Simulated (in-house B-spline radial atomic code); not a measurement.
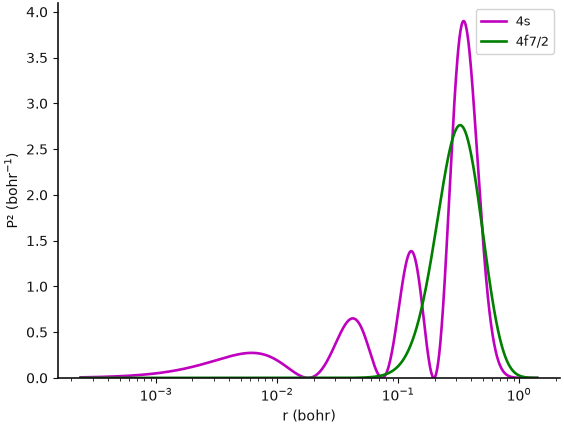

The Po²⁶⁺ ion; electrons: [Ar] 3d10 4s1 4p6 4d10 4f13 (open shells shared over both j by 2j + 1). Method: Dirac-Hartree-Fock, average of configuration, Fermi nucleus, basis-set limit; computed with an in-house B-spline radial code.

The plot shows the radial probability densities P² (large components) of 4s and 4f7/2.

Q: Describe it and give its main numbers.

Answer: 4s: outer maximum at 0.348 bohr, ⟨r⟩ = 0.365 bohr, 3 nodes, eigenvalue −1722 eV; 4f7/2: outer maximum at 0.326 bohr, ⟨r⟩ = 0.397 bohr, 0 nodes, eigenvalue −892.1 eV.

Run time: the run behind this took 0.84 s (wall time) on one thread (processor not recorded).
